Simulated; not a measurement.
## Electronic structure of B$_{4}$F$_{2}$ in real space

Input

```
crystal:
  periodic: [false, false, false]
  atoms:
    - {symbol: B, position_ang: [-0.329533, 0.613686, 1.253337]}
    - {symbol: B, position_ang: [-0.669088, -0.455448, -0.100329]}
    - {symbol: B, position_ang: [0.669052, 0.455540, 0.100279]}
    - {symbol: B, position_ang: [0.329559, -0.613775, -1.253294]}
    - {symbol: F, position_ang: [1.027578, -0.898957, -2.330583]}
    - {symbol: F, position_ang: [-1.027568, 0.898954, 2.330591]}
basis:
  gaussian: {orbitals: def2-TZVP, initial_orbitals: start.molden}
hamiltonian: {xc: pbe0, dispersion: d4}
scf: {omitted_lower_state_checks: [starts]}
output: {forces: true, orbitals: {seedname: orbitals}}
```

Command:

```sh
dft run in.yaml --threads 4 --pin off --events-out ev --progress --plain --max-ram 3916MiB
```

Geometry: PBE-D4/def2-SVP; not at a stationary point (largest force 0.8 eV/Å).

These are results of RKS PBE0-D4/def2-TZVP, not measurements.

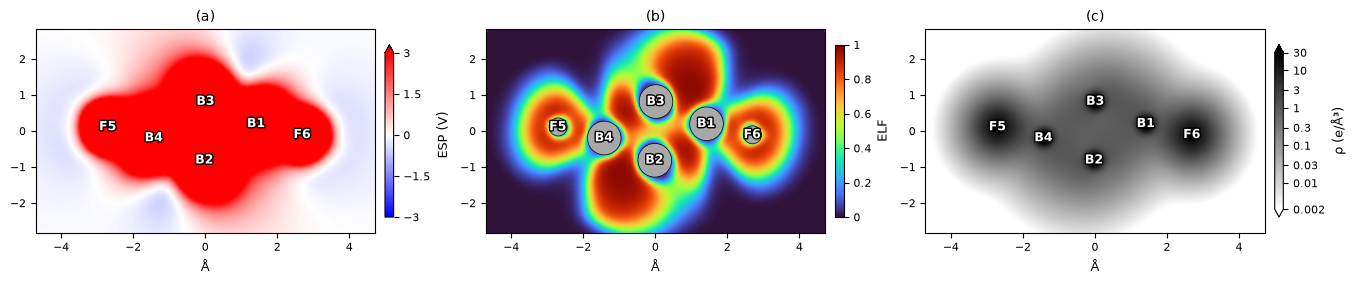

Figure 1. (a) electrostatic potential; (b) electron localisation function; (c) electron density on the molecular plane. Grey discs cover the atomic cores in the ELF map.

> Describe what can be read from this map.

Atoms in the plane: B and F. B–F (1.31 Å): the density is about 2.2 e/Å³ at the midpoint; the ELF peaks at about 0.85 between the atoms; a shared but strongly polarised pair. B–B (1.53 Å): ρ at the midpoint is about 1.1 e/Å³; the ELF peaks at about 0.80 between the atoms; a covalent bond. B–B (1.63 Å): the density is about 0.86 e/Å³ at the midpoint; the ELF peaks at about 0.60 between the atoms. B–B (1.76 Å): ρ at the midpoint is about 0.95 e/Å³; the ELF peaks at about 0.90 between the atoms, as expected for a covalent bond. The ELF also peaks beside F6 and F5, away from the bonds: lone-pair regions. In this plane, outside the dense part of the molecule, the potential is most negative (−0.5 V) near F5 and F6.

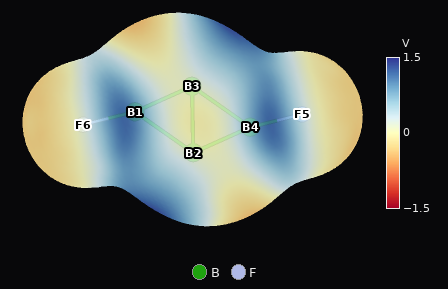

Figure 2. The electrostatic potential painted on the density surface at 0.002 e/bohr³, seen across its widest extent; red is negative and blue positive.

> Describe the electrostatic potential map.

The most negative region (about −0.4 V) lies over F5, the most positive (about +1.3 V) over B2 and B3.

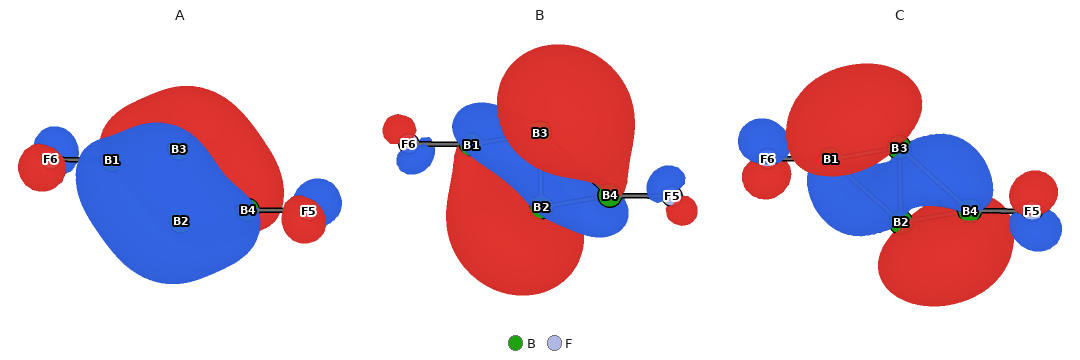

Figure 3. Three frontier orbitals at ±0.1 Å⁻³ᐟ² (blue and red are the two phases), in no order.

> Order the three orbitals by energy and name them.

A is the HOMO−1 (−8.04 eV). Its weight (Hirshfeld) is mainly on B2 (about 30 %), B3 (about 30 %), B1 (about 15 %) and B4 (about 15 %); it changes sign across the molecular plane (π type); it is ungerade (odd under inversion); π-bonding across B1–B2, B1–B3, B2–B3 and B2–B4. C is the HOMO (−7.20 eV). It lies mainly on B2 (about 25 %), B3 (about 25 %), B1 (about 20 %) and B4 (about 20 %); it is symmetric in the molecular plane (an in-plane orbital: σ, lone-pair or in-plane π type); it is gerade (even under inversion). B is the LUMO (−4.00 eV). Its weight (Hirshfeld) is mainly on B2 (about 40 %), B3 (about 40 %), B1 (about 10 %) and B4 (about 10 %); it is symmetric in the molecular plane (an in-plane orbital: σ, lone-pair or in-plane π type); it is gerade (even under inversion).

> What is the HOMO–LUMO gap?

3.20 eV between the orbital energies.

Run time: the PBE0-D4/def2-TZVP single point behind this (6 atoms in its input) took 2.1 s (wall time) on 4 threads of Arm Neoverse V2. The host was shared, so the time is rough. The program was a development build.
